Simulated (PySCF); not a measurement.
**NMR shielding calculation of C₂H₇F₃OSi₂**

System: C₂H₇F₃OSi₂, SMILES FC(F)(F)OC([SiH3])[SiH3].
Method: GIAO PBE0/pcSseg-1 NMR shielding, non-relativistic, gas phase (PySCF 2.14.0).

The geometry comes from this level: GFN2-xTB, NEB image 6 of 0 to 8. It belongs to a series of runs on one base structure; here: NEB image 6 of 0 to 8. Figures and captions count atoms from 1; the log counts them from 0 in places.

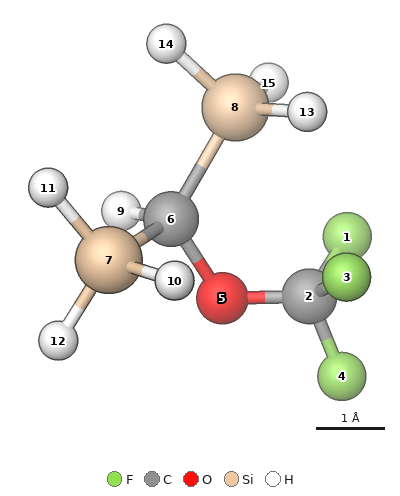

Fig. 1: The structure (ball-and-stick view, seen at a tilt; atoms are numbered from 1 in the order of the input). Bond lengths as drawn: C–F 1.33 to 1.35 Å, C–H 1.09 Å, C–O 1.30 to 1.48 Å, C–Si 1.92 Å and H–Si 1.46 Å.

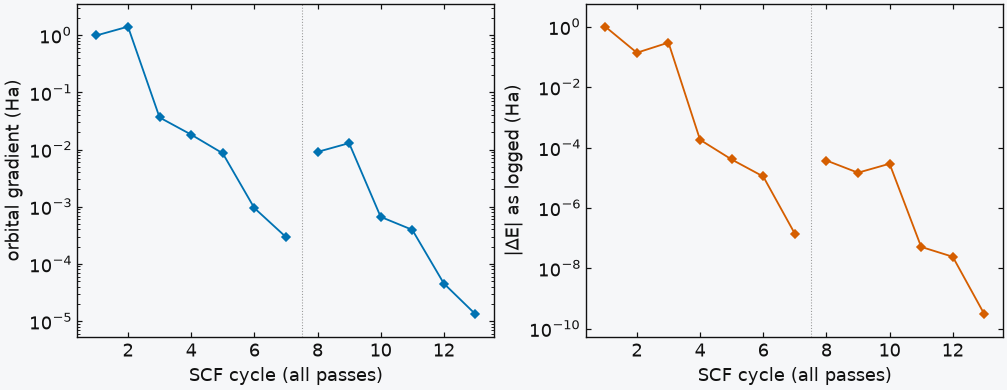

Fig. 2: Convergence of the self-consistent field: orbital gradient and size of the energy change against the SCF cycle. The dotted line marks the change from a coarse to the final integration grid. The first 7 cycles use a coarse grid, the final grid takes over at cycle 8, and the field converges after 13 cycles in all.

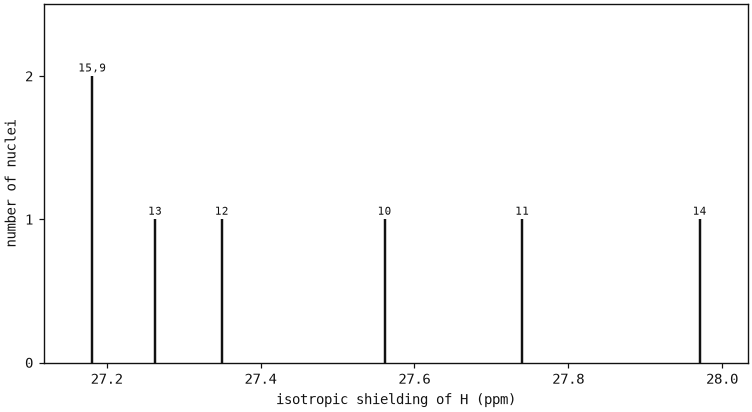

Fig. 3: Isotropic shieldings of the hydrogen nuclei in this fixed geometry, labelled by atom number; shielding grows to the right, so chemical shift grows to the left. The least shielded is H15 (27.2 ppm), the most shielded H14 (28.0 ppm).

These pictures come from the run below.

### The input
```
{"job": {"kind": "nmr", "xc": "PBE0", "basis": "pcSseg-1", "pop": false}, "charge": 0, "multiplicity": 1}
F      1.954800     0.375900    -1.596100
C      1.909100     0.253800    -0.248000
F      1.565700     1.486200     0.188400
F      3.170300     0.066400     0.141500
O      1.167300    -0.715500     0.185700
C     -0.293700    -0.670000    -0.029000
Si    -1.034800    -0.534200     1.739200
Si    -0.927500     0.542800    -1.377300
H     -0.508300    -1.676900    -0.400700
H     -0.644600     0.748700     2.316500
H     -2.487700    -0.646500     1.603800
H     -0.494000    -1.640300     2.528200
H     -0.635100     1.926000    -1.019500
H     -2.372200     0.312500    -1.375500
H     -0.373800     0.179000    -2.679000
```

The first line tells a small driver script what to run in PySCF; the rest is the geometry in Å.

Launch command:
```bash
OMP_NUM_THREADS=1 python <driver script> task.json out
```

### The program's output
```
coarse grid: 14104 points
cycle   1  E = -1033.1481954960  dE =  1.011e+00  |g| = 9.914e-01  |ddm| = 3.372e+00
cycle   2  E = -1033.0099358244  dE =  1.383e-01  |g| = 1.413e+00  |ddm| = 1.071e+00
cycle   3  E = -1033.3097440156  dE = -2.998e-01  |g| = 3.639e-02  |ddm| = 6.303e-01
cycle   4  E = -1033.3099248686  dE = -1.809e-04  |g| = 1.824e-02  |ddm| = 3.792e-02
cycle   5  E = -1033.3099651536  dE = -4.028e-05  |g| = 8.584e-03  |ddm| = 1.415e-02
cycle   6  E = -1033.3099761656  dE = -1.101e-05  |g| = 9.471e-04  |ddm| = 4.912e-03
cycle   7  E = -1033.3099763061  dE = -1.405e-07  |g| = 2.947e-04  |ddm| = 9.245e-04
final grid: 129896 points
cycle   8  E = -1033.3848594763  dE = -3.726e-05  |g| = 9.088e-03  |ddm| = 2.058e-02
cycle   9  E = -1033.3848447854  dE =  1.469e-05  |g| = 1.294e-02  |ddm| = 1.190e-02
cycle  10  E = -1033.3848739108  dE = -2.913e-05  |g| = 6.630e-04  |ddm| = 6.897e-03
cycle  11  E = -1033.3848739621  dE = -5.132e-08  |g| = 3.938e-04  |ddm| = 6.170e-04
cycle  12  E = -1033.3848739863  dE = -2.414e-08  |g| = 4.524e-05  |ddm| = 2.305e-04
cycle  13  E = -1033.3848739866  dE = -3.020e-10  |g| = 1.313e-05  |ddm| = 4.415e-05
converged SCF energy = -1033.3848739866

GIAO shielding tensors (ppm)
atom      isotropic    diamagn.    paramagn.     s11        s22        s33       span
  0 F      232.457     474.790    -242.334    153.334    196.048    347.987    194.653
  1 C       55.709     238.794    -183.085     43.662     47.922     75.544     31.881
  2 F      233.775     476.688    -242.913    147.961    206.289    347.074    199.114
  3 F      239.074     468.469    -229.395    164.542    195.956    356.725    192.182
  4 O      246.806     398.670    -151.863    207.054    234.279    299.086     92.032
  5 C      125.296     255.298    -130.002     77.732     95.723    202.434    124.702
  6 Si     416.870     879.898    -463.027    383.312    407.165    460.135     76.823
  7 Si     420.896     880.523    -459.627    393.605    410.612    458.471     64.865
  8 H       27.190      31.609      -4.419     24.505     25.458     31.605      7.100
  9 H       27.561      29.239      -1.678     23.842     27.102     31.740      7.898
 10 H       27.740      29.041      -1.300     24.071     25.846     33.304      9.233
 11 H       27.350      28.730      -1.380     23.812     25.486     32.751      8.940
 12 H       27.263      29.701      -2.438     23.741     26.940     31.108      7.367
 13 H       27.971      29.592      -1.621     24.250     26.214     33.449      9.199
 14 H       27.173      29.257      -2.084     23.313     25.957     32.249      8.935
```

### Results in brief

| quantity | value |
| --- | --- |
| outcome | converged |
| total energy | −1033.384874 hartree |
| HOMO | −8.71 eV |
| LUMO | 0.09 eV |
| dipole moment | 2.74 D |
| isotropic shielding, F | 232.5 to 239.1 ppm |
| isotropic shielding, C | 55.7 to 125.3 ppm |
| isotropic shielding, O | 246.8 ppm |
| isotropic shielding, Si | 416.9 to 420.9 ppm |
| isotropic shielding, H | 27.2 to 28.0 ppm |
| hardware | 1 CPU thread, shared host |
| wall time | 38 s |
| peak memory | 0.9 GiB |

Hardware used: one thread of AMD EPYC. The machine was shared with other jobs.
